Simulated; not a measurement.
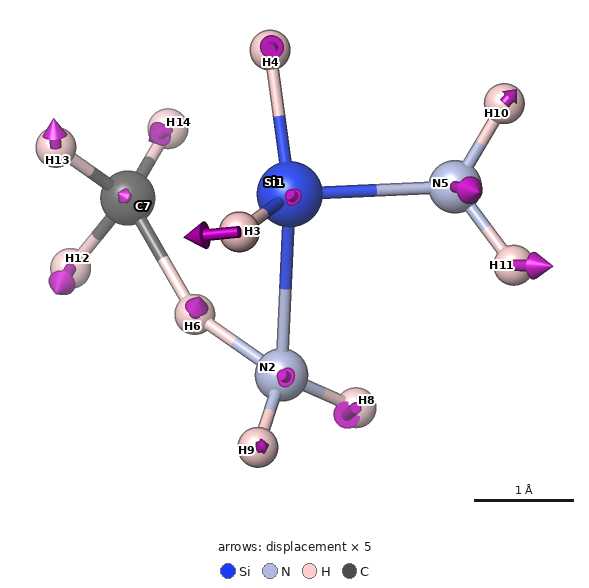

This is a constrained relaxation of CH₁₀N₂Si. The starting structure is drawn; purple arrows show the displacements, 5 times their true length. The two geometries are superimposed by the best rigid fit.

Style: ball-and-stick. Shown from a free direction.

The reaction that was planned forms Si1–C7, N2–H6 and breaks Si1–N2, H6–C7 (atoms numbered from 1 in input order).

Level of theory: RKS PBE0-D4/def2-SVP.

Input file:
```yaml
crystal:
  periodic: [false, false, false]
  atoms:
    - {symbol: Si, position_ang: [-0.556100, 0.177800, 0.579500]}
    - {symbol: N, position_ang: [0.445700, -1.333600, -0.118600]}
    - {symbol: H, position_ang: [-1.758500, -0.654800, 0.745600]}
    - {symbol: H, position_ang: [-1.109500, 1.551100, 0.662800]}
    - {symbol: N, position_ang: [0.611600, 0.408900, 1.832900]}
    - {symbol: H, position_ang: [0.264200, -0.559700, -1.064300]}
    - {symbol: C, position_ang: [-0.197700, 0.656700, -1.606100]}
    - {symbol: H, position_ang: [1.410800, -1.430000, 0.174500]}
    - {symbol: H, position_ang: [0.028100, -2.257600, -0.121600]}
    - {symbol: H, position_ang: [0.460400, 1.140400, 2.504800]}
    - {symbol: H, position_ang: [1.079300, -0.372100, 2.260500]}
    - {symbol: H, position_ang: [0.181200, 0.183600, -2.523500]}
    - {symbol: H, position_ang: [-1.227300, 0.913800, -1.829900]}
    - {symbol: H, position_ang: [0.367700, 1.575500, -1.496500]}
basis:
  gaussian: {orbitals: def2-SVP}
hamiltonian: {xc: pbe0, dispersion: d4}
relax: {f_tol: 0.04, max_steps: 150, escape_saddle: false, constraints: [{distance: [0, 6]}, {distance: [1, 5]}, {distance: [0, 1]}, {distance: [5, 6]}]}
```

Run as
```bash
dft run in.yaml --threads 8 --pin off --events-out ev --progress --plain --max-ram 19148MiB
```

Describe the change and its energy.

After 5 accepted moves (8 points after the start) the energy has fallen by 0.096 eV. The largest force component left free by the constraints goes from 0.6 to 0.0074 eV/Å. The line search rejected the trial steps at points 3, 5, 7 of the run, counted from 0. The largest moves after the best rigid fit, 0.13 Å, are those of H3 and N5. By element the largest moves are H 0.13 Å, N 0.12 Å, Si 0.04 Å, C 0.03 Å. Near-neighbour distances that change, for instance: Si1–H4 1.483 → 1.516 Å, Si1–H3 1.472 → 1.505 Å, C7–H13 1.085 → 1.102 Å, C7–H12 1.100 → 1.109 Å. Bond angles that change, for instance: Si1–N5–H11 121.2° → 124.8°, Si1–N2–H6 73.3° → 69.8°, H8–N2–H9 107.8° → 110.4°.

Cost: the PBE0-D4/def2-SVP run behind this (14 atoms in its input) took 9.5 s (wall time) on 8 threads of Arm Neoverse V1. The host was shared with other jobs. The program was a development build.
